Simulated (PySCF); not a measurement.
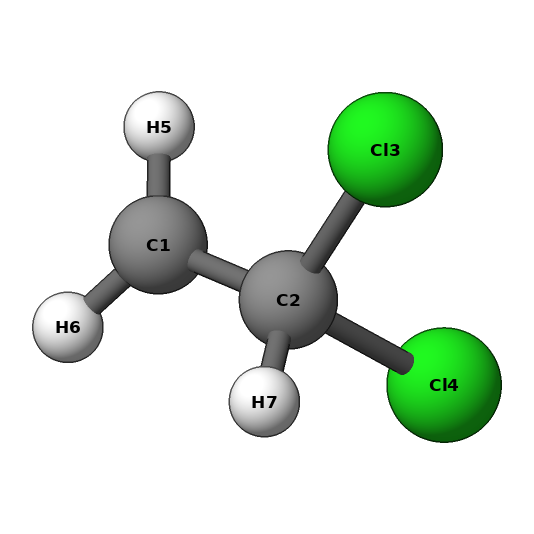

The questions are on Mulliken spin populations. The species is neutral and a spin doublet. The geometry was computed by an optimisation with GFN2-xTB. No frequency run is at hand to confirm it as a minimum. Method: UKS B3LYP, pcH-1 on C Cl H, non-relativistic (PySCF 2.14.0).

Question: Which atom carries the largest spin population?

Answer: C1 (0.95 e).

Question: Which atom has the lowest spin population?

Answer: C2 (−0.07 e); a negative value comes from spin polarisation.

List the Mulliken spin populations.

```tsv
atom	value (e)
C1	0.95
C2	−0.07
Cl3	0.02
Cl4	0.17
H5	−0.04
H6	−0.04
H7	0.01
```

Mulliken values depend strongly on the basis set.

Time and hardware: the PySCF run behind this (7 atoms in its input) took 16 s (wall time) on one thread (processor not recorded).
